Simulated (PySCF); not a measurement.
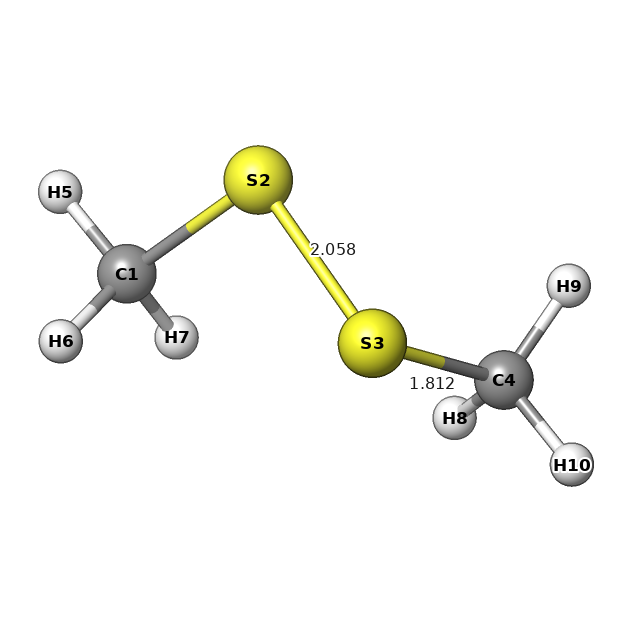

Bond lengths are marked in Å; every bond is drawn as one stick. The computed structure is the end point of a PBE0-D3(BJ)/def2-SVP optimisation. No frequency run is at hand to confirm it as a minimum.

> Assign a bond order to each marked bond.

S2–S3 single; S3–C4 single.

> Write the SMILES.

CSSC

The PBE0-D3(BJ)/def2-SVP geometry optimisation behind this (10 atoms in its input) took 11 s (wall time) on one thread (processor not recorded).
